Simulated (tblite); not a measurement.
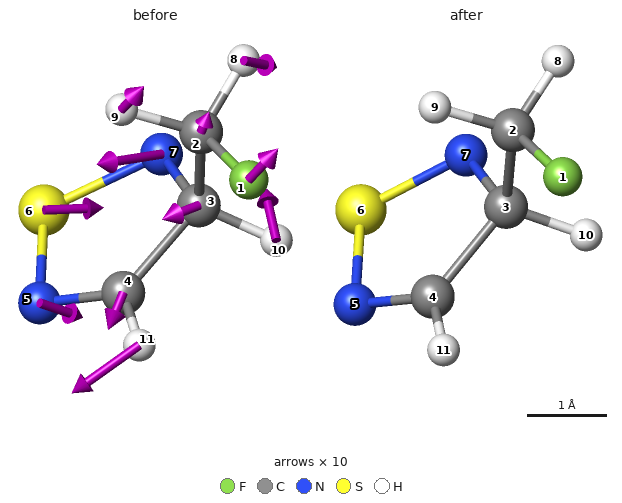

The structure of C$_{3}$H$_{4}$FN$_{2}$S (multiplicity 2) before (left) and after (right) a relaxation, at one scale. The purple arrows give the displacements, 10 times their true length.

A ball-and-stick model, seen from a free direction.

Level of theory: tblite, GFN2-xTB geometry optimisation, gas phase. 

**What changed between the two?**

The energy falls by 0.283 eV in 40 geometry steps. The largest move after the best rigid fit is that of N7, 0.11 Å. Largest moves by element: N 0.11 Å, H 0.11 Å, S 0.08 Å, F 0.06 Å, C 0.06 Å. Near-neighbour distances that change, for instance: S6–N7 1.711 → 1.596 Å, C4–N5 1.300 → 1.275 Å, C3–N7 1.451 → 1.426 Å, F1–C2 1.350 → 1.367 Å. Bond angles that change, for instance: C3–C4–H11 119.0° → 123.0°, C3–C4–N5 119.4° → 115.4°, C3–N7–S6 106.8° → 110.6°.

Timing: the GFN2-xTB geometry optimisation behind this (11 atoms in its input) took 0.16 s on one thread of Arm Neoverse V2, with a peak memory of 0.17 GiB. The host was shared, so the time is rough.
